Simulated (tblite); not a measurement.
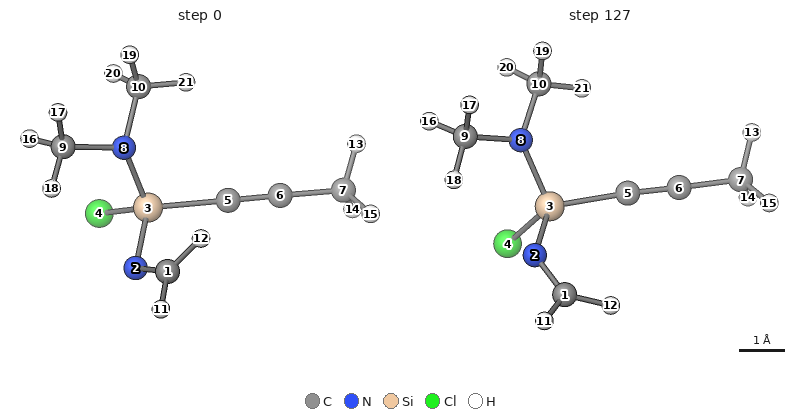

The structure of C$_{6}$H$_{11}$ClN$_{2}$Si before (left) and after (right) a relaxation, at one scale.

The picture is a ball-and-stick view, seen at a tilt.

Theory: GFN2-xTB geometry optimisation, gas phase (tblite 0.8.0). 

### Describe what moved and what it gained.

After 127 geometry steps the energy has fallen by 37.5 kJ/mol. H12 moves most after the best rigid fit: 1.63 Å. By element the largest moves are H 1.63 Å, Cl 0.78 Å, N 0.57 Å, C 0.53 Å, Si 0.24 Å. Among the contacts that change: N8–C10 1.476 → 1.440 Å, C1–N2 1.275 → 1.246 Å, N8–C9 1.469 → 1.443 Å, C6–C7 1.467 → 1.444 Å. Among the angles between lasting bonds that change: C1–N2–Si3 116.9° → 133.1°, N2–Si3–Cl4 111.4° → 103.6°, N2–Si3–C5 111.1° → 118.8°. Groups turn about N2–Si3 by about 70°. The run took 2.6 s on 1 thread of Arm Neoverse N1, on a shared host.
